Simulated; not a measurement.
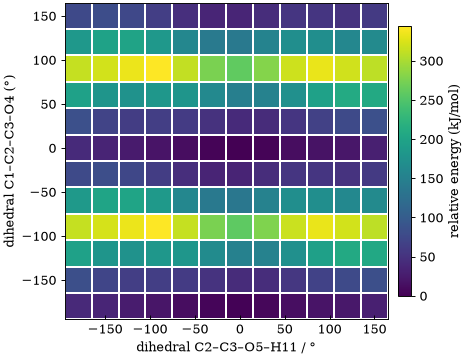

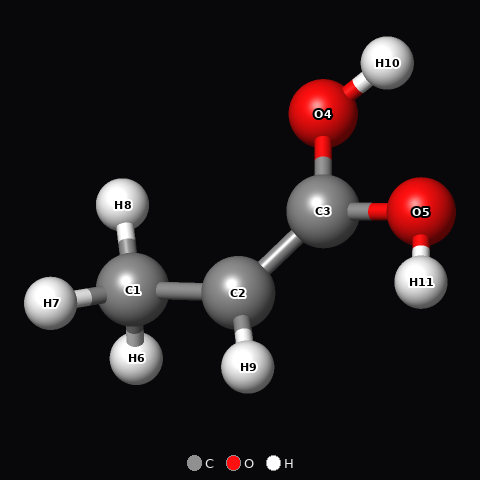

Energy landscape of C3H6O2, SMILES CC=C(O)O. The first coordinate is: dihedral C2–C3–O5–H11; the second: dihedral C1–C2–C3–O4. Nothing is relaxed (all other coordinates rigid). The scan uses a 12 × 12 grid. Points are written as (first, second). Energies: kJ/mol, counted from the lowest grid point. Energies and slopes of some neighbouring points disagree (a jump in structure or state, or too coarse a mesh). The dihedral twists a double bond; near 90° a spin-restricted reference is unreliable. All numbers below come from an electronic-structure code, RKS B3LYP-D4/def2-TZVP.

In the figure: one coloured cell a grid point. The second picture is the structure at the lowest point.

Q: What does the map say about the system?

A: The lowest grid point is at (0°, 0°). Some other grid points that lie below all their computed neighbours, which need not make them true minima: (0°, −180°) (1.5 kJ/mol higher). The highest grid point, (−90°, −90°), lies 344 kJ/mol above the lowest.

The input of one point:

```yaml
crystal:
  periodic: [false, false, false]
  atoms:
    - { symbol: C, position_ang: [-0.982205, -0.523543, 1.048538] }
    - { symbol: C, position_ang: [0.33263, 0.073433, 0.649887] }
    - { symbol: C, position_ang: [0.698215, 0.370359, -0.595694] }
    - { symbol: O, position_ang: [-0.103497, 0.157717, -1.664338] }
    - { symbol: O, position_ang: [1.889878, 0.900469, -0.997458] }
    - { symbol: H, position_ang: [-0.878997, -1.552602, 1.407477] }
    - { symbol: H, position_ang: [-1.448698, 0.049488, 1.85433] }
    - { symbol: H, position_ang: [-1.710238, -0.543719, 0.231332] }
    - { symbol: H, position_ang: [1.056062, 0.289183, 1.423903] }
    - { symbol: H, position_ang: [0.319171, 0.546088, -2.440225] }
    - { symbol: H, position_ang: [2.45662, 1.03787, -0.229862] }
basis:
  gaussian: { orbitals: def2-TZVP }
hamiltonian:
  xc: { name: B3LYP }
  dispersion: d4
output:
  forces: true
```

The whole map (144 points run) took 25 min on 1 thread of Arm Neoverse V2, on a shared host.
